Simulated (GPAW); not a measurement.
# 1 ML Co on Ta(110), 3 substrate layers: which magnetic order is lowest

Aim: find out whether 1 ML Co on Ta(110), 3 substrate layers carries moments, and which collinear order costs least.

Main program and level: GPAW 26.7.0; PBE; plane waves with GPAW's PAW setups, scalar-relativistic.

### 1. Set-up

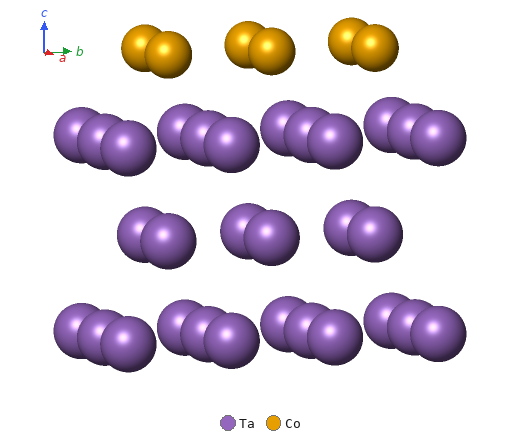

Start, viewed from the side, with the c axis up; tantalum purple, cobalt orange. 2×3×1 cells are drawn. Some periodic images of atoms are drawn too.

The cell holds 4 atoms: 3 Ta and 1 Co. Cell: a = 2.860 Å, b = 2.860 Å, c = 20.781 Å, α = 90.0°, β = 90.0°, γ = 109.5°. pseudomorphic film on the substrate's lattice, hard-sphere layer spacings, unrelaxed, 14 A of vacuum. Vacuum lies along c.

### 2. Run 1 (ferro +)

Parallel moments need no larger cell; this start tests for a ferromagnetic state only.

File order1.py:

```python
import json
import numpy as np
from ase import Atoms
from ase.parallel import paropen, parprint
from gpaw import GPAW

atoms = Atoms(['Ta', 'Ta', 'Ta', 'Co'],
    cell=[[1.65128, -2.335263, 0.0],
         [1.65128, 2.335263, 0.0],
         [0.0, 0.0, 20.781436]],
    scaled_positions=[[0.0, 0.0, 0.336839],
         [0.5, 0.5, 0.449212],
         [0.0, 0.0, 0.561584],
         [0.5, 0.5, 0.663161]],
    pbc=True,
    magmoms=[0.0, 0.0, 0.0, 2.0])
atoms.calc = GPAW(mode={'name': 'pw', 'ecut': 500},
    xc='PBE',
    kpts={'size': (12, 12, 1), 'gamma': True},
    occupations={'name': 'fermi-dirac', 'width': 0.05},
    convergence={'density': 1e-05, 'energy': 1e-05},
    maxiter=250,
    symmetry={'tolerance': 1e-4},
    txt='order1.txt')
e = atoms.get_potential_energy(force_consistent=True)
res = {'free_energy': e, 'energy_sigma0': atoms.get_potential_energy(), 'fermi_energy': atoms.calc.get_fermi_level()}
res['moments'] = atoms.get_magnetic_moments().tolist()
res['total'] = atoms.get_magnetic_moment()
parprint('site moments (muB):', np.round(res['moments'], 3))
parprint(f"total moment: {res['total']:.3f} muB")
parprint(f'free energy: {e:.6f} eV')
atoms.calc.write('order1.gpw')
with paropen('results.json', 'w') as f:
    json.dump(res, f)
```

On the command line:

```sh
$ OMP_NUM_THREADS=1 mpirun -n 4 gpaw python order1.py > order1.log
```

Numbers of over 12 decimals in the logs are rounded to 6 here.

The log of the run:

```text
site moments (muB): [-0.     0.004 -0.025  1.635]
total moment: 1.532 muB
free energy: -35.347853 eV

--- order1.txt ---
Input parameters:
  mode=PW(ecut=500),
  convergence={'density': 1e-05, 'energy': 1e-05},
  kpts=MonkhorstPack(size=(12, 12, 1), gamma=True),
  maxiter=250,
  occupations=Occupations(name='fermi-dirac', width=0.05),
  symmetry=Symmetry(tolerance=0.0001),
  xc=XC(name='PBE')

Diagonalizing LCAO Hamiltonian
Converting LCAO to pw mode

           Co

       Ta

           Ta

       Ta

Atoms  # Å, Bohr magnetons
|   | symbol |        x |        y |         z |    initial magnetic moments |
|---|--------|----------|----------|-----------|-----------------------------|
| 0 |     Ta | 0.000000 | 0.000000 |  6.999998 | ( 0.0000,  0.0000,  0.0000) |
| 1 |     Ta | 1.651280 | 0.000000 |  9.335270 | ( 0.0000,  0.0000,  0.0000) |
| 2 |     Ta | 0.000000 | 0.000000 | 11.670522 | ( 0.0000,  0.0000,  0.0000) |
| 3 |     Co | 1.651280 | 0.000000 | 13.781438 | ( 0.0000,  0.0000,  2.0000) |

Unit cell  # Å
| periodic |        x |         y |         z |   lengths |     angles |
|----------|----------|-----------|-----------|-----------|------------|
|      yes | 1.651280 | -2.335263 |  0.000000 |  2.860101 |  90.000000 |
|      yes | 1.651280 |  2.335263 |  0.000000 |  2.860101 |  90.000000 |
|      yes | 0.000000 |  0.000000 | 20.781436 | 20.781436 | 109.471231 |

Number of symmetries: 4

BZ-sampling:
  Number of BZ points: 144
  Number of IBZ points: 43

  Monkhorst-Pack size: [12, 12, 1]
  Monkhorst-Pack shift: [0.041667, 0.041667, 0.0]

K-points  # in reciprocal-cell coordinates
|     |                                coordinates |     weight |
|-----|--------------------------------------------|------------|
|   0 | ( -0.00000000,  -0.00000000,   0.00000000) | 0.00694444 |
|   1 | (  0.08333333,  -0.08333333,   0.00000000) | 0.01388889 |
|   2 | (  0.08333333,  -0.00000000,   0.00000000) | 0.02777778 |
|   3 | (  0.08333333,   0.08333333,   0.00000000) | 0.01388889 |
|   4 | (  0.16666667,  -0.16666667,   0.00000000) | 0.01388889 |
|   5 | (  0.16666667,  -0.08333333,   0.00000000) | 0.02777778 |
|   6 | (  0.16666667,  -0.00000000,   0.00000000) | 0.02777778 |
|   7 | (  0.16666667,   0.08333333,   0.00000000) | 0.02777778 |
|   8 | (  0.16666667,   0.16666667,   0.00000000) | 0.01388889 |
|   9 | (  0.25000000,  -0.25000000,   0.00000000) | 0.01388889 |
| ... |                                            |            |
|  42 | (  0.50000000,   0.50000000,   0.00000000) | 0.00694444 |

Plane wave coefficients: 4098
Cutoff: 500.0 eV

Spin-components: 2 (collinear spins)
Bands:           34
Projectors:      24
Spin-degeneracy: 1
Datatype:        complex128

Parallelization:
  kpt:    4
  domain: 1
  band:   1

Density:
  Valence electrons: 48.0
  Components: 2
  Grid points: [ 15  15 108]
  Charge: 0.0  # |e|

Potential:
  Grid points: [ 15  15 108]

species:
  Ta:
    name:    Tantalum
    Z:       73.0
    valence: 13
    core:    60
    charge:  0.0  # [|e|]
    compensation charges:
      type: gauss
      rc: 0.42  # [Å]
      lmax: 2
    cutoffs:
      filter: 2.36  # [Å]
      core: 3.45  # [Å]
    projectors
    | kind |    occ | energy [eV] | rcut [Å] |
    |------|--------|-------------|----------|
    |   5s |  2.000 |     -72.790 |    1.365 |
    |   6s |  2.000 |      -5.429 |    1.365 |
    |   5p |  6.000 |     -39.427 |    1.349 |
    |   6p |  0.000 |      -1.396 |    1.349 |
    |   5d |  3.000 |      -3.603 |    1.307 |
    |    d |        |      23.609 |    1.307 |

    Using partial waves for Ta as LCAO basis

  Co:
    name:    Cobalt
    Z:       27.0
    valence: 9
    core:    18
    charge:  0.0  # [|e|]
    compensation charges:
      type: gauss
      rc: 0.32  # [Å]
      lmax: 2
    cutoffs:
      filter: 1.87  # [Å]
      core: 2.55  # [Å]
    projectors
    | kind |    occ | energy [eV] | rcut [Å] |
    |------|--------|-------------|----------|
    |   4s |  2.000 |      -5.469 |    1.005 |
    |   4p |  0.000 |      -1.277 |    1.058 |
    |   3d |  7.000 |      -8.205 |    1.005 |
    |    s |        |      21.742 |    1.005 |
    |    p |        |      25.934 |    1.058 |
    |    d |        |      19.007 |    1.005 |

    Using partial waves for Co as LCAO basis

Reference energy: -1310420.034108  # eV

eigensolver:
  PPCG
  Converge bands: occupied
  niter=2

density mixing:
  MSR1-Mixer
  Pratt-step length: 0.05
  Maximum mixing coefficient: 0.75
  Old densities: 10
  SVD Regularization: 0.005
  Good broyden scale: 1.0
  Trust region scale: 1.0
  Backstep threshold: 4.0
  History deletion threshold: 6.0
  Fourier metric: weight=20.0, sigma=0.015

occupation numbers:
  Fermi-Dirac:
    width: 0.0500  # eV

poisson solver:
  ecut: 4000.0  # eV

xc functional:
  name: PBE with 2 nearest neighbor stencil

convergence criteria:
- Maximum integral of absolute [dens]ity change: 1e-05 electrons / valence electron
- Maximum [total energy] change in last 3 cyles: 1e-05 eV / valence electron
- Maximum integral of absolute [eigenst]ate change: 4e-08 eV^2 / valence electron
maximum number of iterations: 250

SCF iterations
|iter     |      energy | eigst |  dens |  magmom |
|---------|-------------|-------|-------|---------|
|iter:   1|       0s |  -37.388101 | +0.11 |       |  +2.0035|
|iter:   2|       6s |  -41.966129 | -0.76 | -0.90 |  +1.9438|
|iter:   3|      11s |  -36.374570 | -1.30 | -0.74 |  +1.9707|
|iter:   4|      16s |  -36.174407 | -1.53 | -1.14 |  +1.9417|
|iter:   5|      21s |  -35.735666 | -1.75 | -0.99 |  +1.8940|
|iter:   6|      26s |  -35.477370 | -1.97 | -1.25 |  +1.8527|
|iter:   7|      32s |  -35.384882 | -2.25 | -1.35 |  +1.8173|
|iter:   8|      37s |  -35.335224 | -2.17 | -1.42 |  +1.7635|
|iter:   9|      42s |  -35.306151 | -2.34 | -1.51 |  +1.6857|
|iter:  10|      47s |  -35.301943 | -2.43 | -1.66 |  +1.6154|
|iter:  11|      52s |  -35.306417 | -3.45 | -1.90 |  +1.5964|
|iter:  12|      57s |  -35.330638 | -3.00 | -2.02 |  +1.5454|
|iter:  13|      62s |  -35.324755 | -3.31 | -2.02 |  +1.5301|
|iter:  14|      67s |  -35.324577 | -3.91 | -2.27 |  +1.5160|
|iter:  15|      72s |  -35.325605 | -4.79 | -2.77 |  +1.5167|
|iter:  16|      77s |  -35.325984 | -4.49 | -2.71 |  +1.5205|
|iter:  17|      83s |  -35.326383 | -4.51 | -3.14 |  +1.5281|
|iter:  18|      88s |  -35.326223c| -4.97 | -3.04 |  +1.5302|
|iter:  19|      93s |  -35.326162c| -5.90 | -3.41 |  +1.5321|
|iter:  20|      99s |  -35.326167c| -6.24 | -3.72 |  +1.5319|
|iter:  21|     104s |  -35.326178c| -7.17 | -4.22 |  +1.5321|
|iter:  22|     109s |  -35.326165c| -7.54c| -4.16 |  +1.5320|
|iter:  23|     114s |  -35.326172c| -7.56c| -4.63 |  +1.5319|
|iter:  24|     119s |  -35.326165c| -7.65c| -4.28 |  +1.5319|
|iter:  25|     122s |  -35.326165c| -8.00c| -4.87 |  +1.5318|
|iter:  26|     124s |  -35.326166c| -8.40c| -5.32c|  +1.5317|

Converged in 26 steps
Energy contributions relative to reference atoms: (reference = -1310420.034108)

Energy contributions:
  Kinetic:          14.959058
  Coulomb:         -17.542074
  Zero:             -0.708491
  External:          0.000000
  Xc:              -32.012971
  Entropy:          -0.043374
  Spinorbit:         0.000000
  ----------------------------
  Free energy:     -35.347853
  Extrapolated:    -35.326166

dipole moment: (-23.737365, 0.000000, 0.070504)  # |e|*Ang

Total magnetic moment: (0.000000, 0.000000, 1.531665)

Local magnetic moments
|        x |        y |         z |
|----------|----------|-----------|
| 0.000000 | 0.000000 | -0.000071 |  # Ta   0
| 0.000000 | 0.000000 |  0.003896 |  # Ta   1
| 0.000000 | 0.000000 | -0.024766 |  # Ta   2
| 0.000000 | 0.000000 |  1.634726 |  # Co   3

Fermi level: 2.311
Eigenvalues  # (at kpt = [-0.000, -0.000, 0.000])
| band index |      eig [eV] | occ [0-1] |      eig [eV] | occ [0-1] |
|------------|---------------|-----------|---------------|-----------|
|          0 |       -65.088 |     1.000 |       -65.096 |     1.000 |
|        ... |               |           |               |           |
|         16 |        -0.214 |     1.000 |         0.727 |     1.000 |
|         17 |         0.285 |     1.000 |         1.155 |     1.000 |
|         18 |         0.481 |     1.000 |         1.659 |     1.000 |
|         19 |         0.613 |     1.000 |         1.663 |     1.000 |
|         20 |         0.660 |     1.000 |         1.741 |     1.000 |
|         21 |         0.907 |     1.000 |         1.913 |     1.000 |
|         22 |         1.554 |     1.000 |         2.290 |     0.604 |
|         23 |         1.927 |     1.000 |         2.518 |     0.016 |
|         24 |         2.472 |     0.039 |         2.518 |     0.016 |
|         25 |         2.675 |     0.001 |         2.667 |     0.001 |
|         26 |         2.788 |     0.000 |         3.058 |     0.000 |
|         27 |         3.413 |     0.000 |         3.390 |     0.000 |
|         28 |         3.678 |     0.000 |         3.717 |     0.000 |
|         29 |         5.472 |     0.000 |         5.499 |     0.000 |
|         30 |         5.649 |     0.000 |         5.650 |     0.000 |
|        ... |               |           |               |           |
|         33 |         6.170 |     0.000 |         6.147 |     0.000 |

No gap
No difference between direct/indirect transitions
```

Run time: 2.3 min. Hardware: 4 MPI ranks of Arm Neoverse V1, shared host; peak memory 1.1 GiB; 8.9 min of CPU time.

Spin moment in the augmentation sphere by atom:

```csv
atom,spin moment in the augmentation sphere (μB)
Ta1,0.00
Ta2,0.00
Ta3,-0.02
Co4,1.63
```

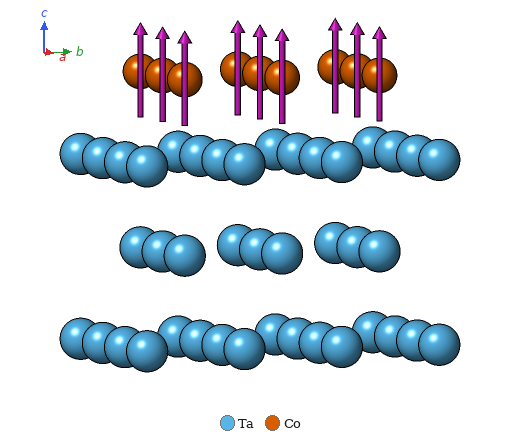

Spin moment in the augmentation sphere as arrows, the longest 1.63 μB. Up and down stand for the sign. Arrows give size and sign along the axis of quantisation, drawn up and down the page. 3×3×1 cells are drawn. Some periodic images of atoms are drawn too.

Read from the output:

| Item | Value |
| --- | --- |
| magnetization | 1.532 μB |
| final state | ferromagnetic |

After 26 cycles the largest moment stands at 1.63 μB.

(Continued in part 2 of 2.)

[Logs and program files are shortened in this print: banners, set-up blocks, solver, clock and traceback lines can be left out without a mark of their own.]

[Logs are printed without paths, hosts, clocks, repeated set-up lines and the standing remarks that a program may print on its own settings, such as how far it seeks lower states.]

[Hosts, paths, dates, database ids (printed as entryN), source tags and the programs' standing remarks are cut or masked in the printed files.]

[Where a cell is said to come from a database of computed structures, the database is the Materials Project.]
